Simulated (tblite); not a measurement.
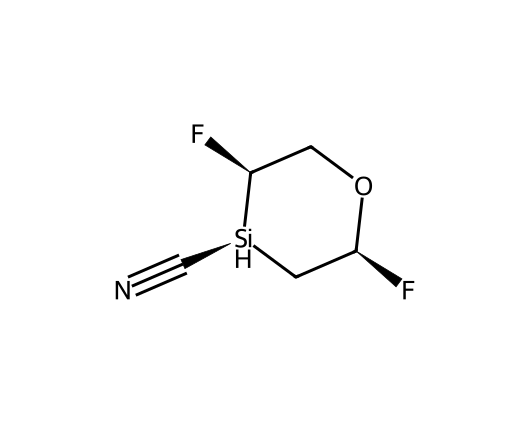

The picture comes from a calculation with tblite.

Write the SMILES.

Answer. N#C[Si@@H]1C[C@H](F)OC[C@@H]1F

Give the formula, hydrogens included.

Answer. C5H7F2NOSi.

An optimisation with GFN2-xTB gave a structure of which point group?

Answer. C1.

The GFN2-xTB harmonic vibrations run behind this (17 atoms in its input) took 1.2 s (wall time) on one thread of Arm Neoverse N1, with a peak memory of 0.18 GiB. The host was shared, so the time is rough.
